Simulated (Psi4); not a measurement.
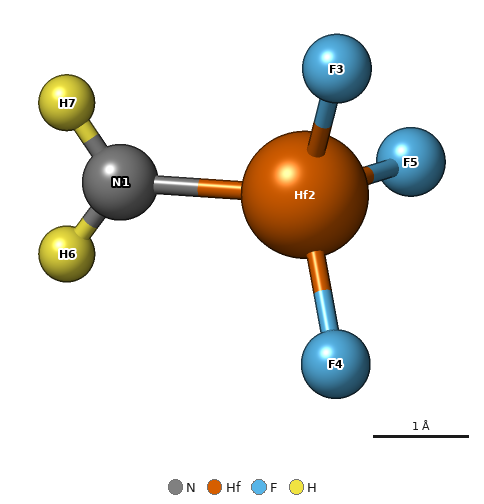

The structure (ball-and-stick view, seen at a tilt; atoms are numbered from 1 in the order of the input). Sticks mark near contacts.

# HfNH2F3: single-point calculation

- system: HfNH2F3, SMILES [NH2][Hf]([F])([F])[F]
- method: wB97M-V/def2-TZVPP, RKS, core potentials def2 (Psi4 1.11)

The geometry was optimised with PBE0/def2-TZVP.

Input (f3h2hfn.inp)
```
memory 5.5 GB

molecule mol {
  0 1
  N
  Hf 1 r2
  F 2 r3 1 a3
  F 2 r4 3 a4 1 d4
  F 2 r5 4 a5 1 d5
  H 1 r6 2 a6 4 d6
  H 1 r7 6 a7 2 d7

  r2 = 2.017271
  r3 = 1.907106
  a3 = 107.8871
  r4 = 1.906815
  a4 = 113.83633
  d4 = -119.67866
  r5 = 1.912244
  a5 = 108.45436
  d5 = -119.15543
  r6 = 1.010683
  a6 = 125.68134
  d6 = -30.13226
  r7 = 1.010674
  a7 = 108.67922
  d7 = 178.55586
  symmetry c1
}

set scf_type df
set dft_radial_points 99
set dft_spherical_points 590
set dft_vv10_postscf true

E, wfn = energy("wb97m-v/def2-TZVPP", return_wfn=True)
```

Run on 2 threads of Intel Xeon @ 2.50GHz (Skylake/Cascade Lake), 32 GiB of memory available, shared host.

Run as:
```bash
psi4 f3h2hfn.inp f3h2hfn.out -n 2
```

The program's output
```
Psi4 1.11 release

   => Loading Basis Set <=

    Name: DEF2-TZVPP
    Role: ORBITAL
    Keyword: BASIS

    !!!  WARNING: ECP capability is in beta. Please check occupations closely.  !!!

         ---------------------------------------------------------
                                   SCF
                              RKS Reference
                        2 Threads,   5245 MiB Core
         ---------------------------------------------------------

  ==> Geometry <==

    Molecular point group: c1
    Full point group: C1

    Geometry (in Angstrom), charge = 0, multiplicity = 1:

       Center              X                  Y                   Z               Mass
    ------------   -----------------  -----------------  -----------------  -----------------
         N            0.004876665065    -0.003057949039    -2.021990455452    14.003074004430
         HF           0.004876665065    -0.003057949039    -0.004719455452   179.946557000000
         F            0.004876665065    -1.817981273061     0.581033583943    18.998403162730
         F            1.520239930575     0.995534863587     0.580455742534    18.998403162730
         F           -1.574267034604     0.853429500780     0.650575546538    18.998403162730
         H            0.370974075953     0.731743595711    -2.611498302781     1.007825032230
         H           -0.382928070391    -0.727319387334    -2.610645524600     1.007825032230

  Running in c1 symmetry.

  Rotational constants: A =      0.09299  B =      0.09080  C =      0.08762 [cm^-1]
  Rotational constants: A =   2787.62414  B =   2722.18648  C =   2626.83900 [MHz]
  Nuclear repulsion =  204.211237663246294

  Charge       = 0
  Multiplicity = 1
  Electrons    = 48
  Nalpha       = 24
  Nbeta        = 24

  ==> Algorithm <==

  SCF Algorithm Type is DF.
  DIIS enabled.
  MOM disabled.
  Fractional occupation disabled.
  Guess Type is SAD.
  Energy threshold   = 1.00e-06
  Density threshold  = 1.00e-06
  Integral threshold = 1.00e-12

  ==> Primary Basis <==

  Basis Set: DEF2-TZVPP
    Blend: DEF2-TZVPP
    Number of shells: 72
    Number of basis functions: 208
    Number of Cartesian functions: 245
    Spherical Harmonics?: true
    Max angular momentum: 4

  Core potential: DEF2-TZVPP
    Number of shells: 4
    Number of ECP primitives: 10
    Number of ECP core electrons: 60
    Max angular momentum: 3

  ==> DFT Potential <==

   => LibXC <=

    Version 7.1.2

   => Composite Functional: WB97M-V <=

    wB97M-V Hyb-GGA Exchange-Correlation Functional

    Deriv               =              1
    GGA                 =           TRUE
    Meta                =           TRUE

    Exchange Hybrid     =           TRUE
    MP2 Hybrid          =          FALSE

   => Exchange-Correlation Functionals <=

    1.0000   wB97M-V exchange-correlation functional

   => Exact (HF) Exchange <=

    0.8500            HF,LR [omega = 0.3000]
    0.1500               HF

   => LibXC Density Thresholds  <==

    XC_HYB_MGGA_XC_WB97M_V:  1.00E-13

   => VV10 Non-Local Parameters <=

    VV10 B              =     6.0000E+00
    VV10 C              =     1.0000E-02

   => Molecular Quadrature <=

    Radial Scheme          =       TREUTLER
    Pruning Scheme         =           NONE
    Nuclear Scheme         =       TREUTLER

    Blocking Scheme        =         OCTREE
    BS radius alpha        =              1
    Pruning alpha          =              1
    Radial Points          =             99
    Spherical Points       =            590
    Total Points           =         392031
    Total Blocks           =           2860
    Max Points             =            256
    Max Functions          =            191
    Weights Tolerance      =       1.00E-15

   => Loading Basis Set <=

    Name: (DEF2-TZVPP AUX)
    Role: JKFIT
    Keyword: DF_BASIS_SCF

  ==> Integral Setup <==

  DFHelper Memory: AOs need 0.519 GiB; user supplied 0.519 GiB.
  SCF_SUBTYPE=INCORE selected. In-core MEM_DF algorithm will be used.
  Using in-core AOs.

  ==> MemDFJK: Density-Fitted J/K Matrices <==

    J tasked:                   Yes
    K tasked:                   Yes
    wK tasked:                  Yes
    Omega:                3.000E-01
    Memory [MiB]:               531
    Algorithm:                 Core
    Schwarz Cutoff:           1E-12
    Mask sparsity (%):       8.8711
    Fitting Condition:        1E-10

   => Auxiliary Basis Set <=

  Basis Set: (DEF2-TZVPP AUX)
    Blend: DEF2-UNIVERSAL-JKFIT
    Number of shells: 157
    Number of basis functions: 571
    Number of Cartesian functions: 753
    Spherical Harmonics?: true
    Max angular momentum: 6

  Cached 50.0% of DFT collocation blocks in 1.903 [GiB].

  Minimum eigenvalue in the overlap matrix is 8.9192872730E-04.
  Reciprocal condition number of the overlap matrix is 1.3773396529E-04.
    Using symmetric orthogonalization.

  ==> Pre-Iterations <==

  SCF Guess: Superposition of Atomic Densities via on-the-fly atomic UHF (no occupation information).

   -------------------------
    Irrep   Nso     Nmo
   -------------------------
     A        208     208
   -------------------------
    Total     208     208
   -------------------------

  VV10: post-SCF option active

  ==> Iterations <==

                           Total Energy        Delta E     RMS |[F,P]|

   @DF-RKS iter SAD:  -402.52316323874453   -4.02523e+02   0.00000e+00
   @DF-RKS iter   1:  -403.57492426821688   -1.05176e+00   5.18779e-03 ADIIS/DIIS
   @DF-RKS iter   2:  -403.32674215290268    2.48182e-01   6.90170e-03 ADIIS/DIIS
   @DF-RKS iter   3:  -404.00172697251747   -6.74985e-01   3.97054e-04 ADIIS/DIIS
   @DF-RKS iter   4:  -404.00397510939791   -2.24814e-03   2.32950e-04 ADIIS/DIIS
   @DF-RKS iter   5:  -404.00477202834776   -7.96919e-04   6.03016e-05 DIIS
   @DF-RKS iter   6:  -404.00484912571903   -7.70974e-05   9.38936e-06 DIIS
   @DF-RKS iter   7:  -404.00485377174266   -4.64602e-06   2.09035e-06 DIIS
   @DF-RKS iter   8:  -404.00485405902401   -2.87281e-07   5.47432e-07 DIIS
  Energy and wave function converged.

  ==> Computing Non-Self-Consistent VV10 Energy Correction <==

  ==> Post-Iterations <==

   Electrons on quadrature grid:
      Ntotal   =   48.0000016704 ; deviation = 1.670e-06

    Orbital Energies [Eh]
    ---------------------

    Doubly Occupied:

       1A    -24.887850     2A    -24.887616     3A    -24.879144
       4A    -14.495014     5A     -2.644955     6A     -1.508271
       7A     -1.502390     8A     -1.484868     9A     -1.281212
      10A     -1.254976    11A     -1.252413    12A     -0.961540
      13A     -0.604975    14A     -0.571015    15A     -0.566003
      16A     -0.561765    17A     -0.548091    18A     -0.547602
      19A     -0.543080    20A     -0.526964    21A     -0.523603
      22A     -0.520295    23A     -0.500358    24A     -0.388656

    Virtual:

      25A      0.021310    26A      0.063624    27A      0.083412
      28A      0.086372    29A      0.089564    30A      0.101787
      31A      0.109553    32A      0.134025    33A      0.169425
      34A      0.178302    35A      0.211226    36A      0.231254
      37A      0.237297    38A      0.242436    39A      0.249318
      40A      0.260021    41A      0.270428    42A      0.408843
      43A      0.445129    44A      0.480358    45A      0.489894
      46A      0.500615    47A      0.509414    48A      0.540142
      49A      0.560181    50A      0.604512    51A      0.631161
      52A      0.647632    53A      0.678078    54A      0.688031
      55A      0.704467    56A      0.705255    57A      0.723080
      58A      0.742310    59A      0.760736    60A      0.773273
      61A      0.794133    62A      0.816915    63A      0.827628
      64A      0.836891    65A      0.839450    66A      0.874540
      67A      0.886426    68A      0.941489    69A      1.002077
      70A      1.012254    71A      1.046510    72A      1.085754
      73A      1.112409    74A      1.124383    75A      1.152138
      76A      1.214074    77A      1.228379    78A      1.229144
      79A      1.250276    80A      1.271050    81A      1.320238
      82A      1.324784    83A      1.361369    84A      1.381395
      85A      1.427366    86A      1.481651    87A      1.491076
      88A      1.505853    89A      1.519068    90A      1.549090
      91A      1.607167    92A      1.608499    93A      1.633503
      94A      1.650967    95A      1.658101    96A      1.690423
      97A      1.727104    98A      1.750052    99A      1.771625
     100A      1.841113   101A      1.857163   102A      2.167983
     103A      2.184951   104A      2.203368   105A      2.204705
     106A      2.233807   107A      2.258219   108A      2.263020
     109A      2.307572   110A      2.412854   111A      2.553423
     112A      2.581232   113A      2.604638   114A      2.620121
     115A      2.667364   116A      2.670298   117A      2.716250
     118A      2.734504   119A      2.749800   120A      2.771489
     121A      2.793739   122A      3.043048   123A      3.102940
     124A      3.164001   125A      3.248578   126A      3.377204
     127A      3.392708   128A      3.423249   129A      3.462934
     130A      3.476162   131A      3.488497   132A      3.489038
     133A      3.500034   134A      3.567761   135A      3.621084
     136A      3.746944   137A      3.819156   138A      3.819440
     139A      3.888171   140A      3.911157   141A      3.972788
     142A      3.981973   143A      4.035519   144A      4.069172
     145A      4.219596   146A      4.236463   147A      4.268773
     148A      4.305119   149A      4.343994   150A      4.511384
     151A      4.552612   152A      4.637970   153A      4.799648
     154A      4.920573   155A      4.999265   156A      5.482055
     157A      5.545508   158A      5.581013   159A      5.695036
     160A      5.753078   161A      6.085543   162A      6.467084
     163A      6.549191   164A      6.991160   165A      6.993630
     166A      6.994341   167A      6.994592   168A      6.999239
     169A      7.000559   170A      7.002013   171A      7.002248
     172A      7.008592   173A      7.009278   174A      7.010399
     175A      7.013649   176A      7.036028   177A      7.036542
     178A      7.038702   179A      7.046333   180A      7.048906
     181A      7.060903   182A      7.061102   183A      7.063506
     184A      7.096634   185A      8.454021   186A      8.457039
     187A      8.466762   188A      8.486833   189A      8.503752
     190A      8.513668   191A      8.690245   192A      8.710021
     193A      8.726514   194A      8.794451   195A      8.804864
     196A      8.828726   197A      8.828874   198A      8.844792
     199A      8.909772   200A     32.864025   201A     41.633585
     202A     42.248861   203A     43.353935   204A     57.350585
     205A     57.353956   206A     57.529632   207A     79.960024
     208A    742.879890

    Final Occupation by Irrep:
              A
    DOCC [    24 ]
    NA   [    24 ]
    NB   [    24 ]

  @DF-RKS Final Energy:  -403.81186882353688

   => Energetics <=

    Nuclear Repulsion Energy =            204.2112376632462940
    One-Electron Energy =                -981.3446413522098055
    Two-Electron Energy =                 405.3767533177436349
    DFT Exchange-Correlation Energy =     -32.2481282860043237
    Empirical Dispersion Energy =           0.0000000000000000
    VV10 Nonlocal Energy =                  0.1929098336873440
    Total Energy =                       -403.8118688235368836

Computation Completed

Properties will be evaluated at   0.000000,   0.000000,   0.000000 [a0]

Properties computed using the SCF density matrix

 Multipole Moments:

 ------------------------------------------------------------------------------------
     Multipole            Electronic (a.u.)      Nuclear  (a.u.)        Total (a.u.)
 ------------------------------------------------------------------------------------

 L = 1.  Multiply by 2.5417464519 to convert [e a0] to [Debye]
 Dipole X            :          0.7512152           -0.6834219            0.0677932
 Dipole Y            :         -0.4676525            0.4255115           -0.0421409
 Dipole Z            :          4.9800436           -5.9037437           -0.9237001
 Magnitude           :                                                    0.9271427

 ------------------------------------------------------------------------------------

	total time  =         44 seconds =       0.73 minutes

    Psi4 run time: 0:00:44.33
```

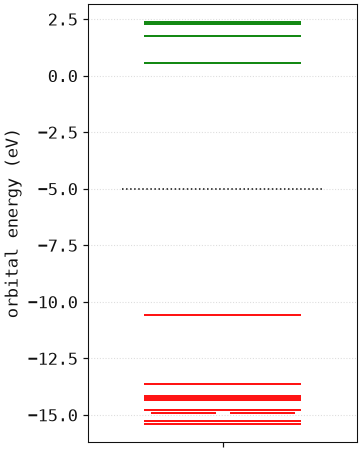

Orbital energies near the frontier; the dotted line parts filled from empty levels, and levels within 0.02 eV of each other stand side by side. Highest filled −10.58 eV, lowest empty 0.58 eV, 11.16 eV apart.

Key numbers

```json
{"quantity": "outcome", "value": "converged"}
{"quantity": "total energy", "value": "−403.811869 hartree"}
{"quantity": "basis functions", "value": "208"}
{"quantity": "HOMO", "value": "−10.58 eV"}
{"quantity": "LUMO", "value": "0.58 eV"}
{"quantity": "dipole moment", "value": "2.36 D"}
{"quantity": "wall time", "value": "46 s (CPU time 2.7 min)"}
{"quantity": "peak memory", "value": "2.7 GiB"}
```
